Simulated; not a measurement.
```yaml
atoms:
  - { symbol: Br, position_ang: [-4.0783, -0.8292, 1.5955] }
  - { symbol: Br, position_ang: [-1.2643, -1.4350, -0.8266] }
  - { symbol: Cl, position_ang: [-4.6172, -0.6284, -2.0023] }
  - { symbol: Cl, position_ang: [-2.7220, 1.8803, -0.4279] }
  - { symbol: Ti, position_ang: [-3.1893, -0.2200, -0.4455] }
```

Geometry: PBE0-D4/def2-SVP.

Theory: isolated molecule in a Gaussian basis; Kohn-Sham density functional theory, functional PBE0.

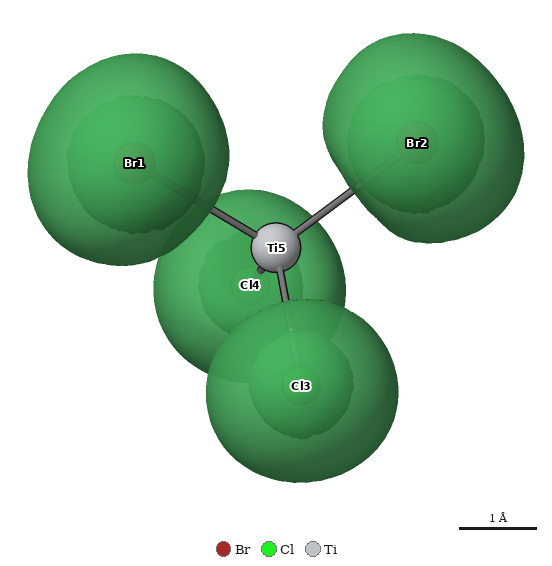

Br$_{2}$Cl$_{2}$Ti. Isosurface of the ELF at 0.75 (green), seen at a tilt. Core shells and regions of very low density are left out.

What do the ELF domains correspond to?

At this value the surface marks out two regions wrapped around Br (the valence shell of each) and two regions wrapped around Cl (the valence shell of each).

Values along some short contacts:
Ti–Cl (2.15 Å): the ELF peaks at about 0.80 in the valence shell of Cl, 0.9 Å from its nucleus, and is about 0.45 at the midpoint. Ti–Br (2.31 Å): the ELF peaks at about 0.80 in the valence shell of Br, 1.0 Å from its nucleus, and is about 0.55 at the midpoint.

Run time: the run behind this (5 atoms in its input) took 27 s (wall time) on 2 threads of AMD EPYC 7R43 (Zen 3). The command was `dft run input.yaml --threads 2 --pin off --max-ram 6090MiB --events-out events.jsonl --progress --plain --runs-dir runs`. The host was shared with other jobs. The program was a development build.
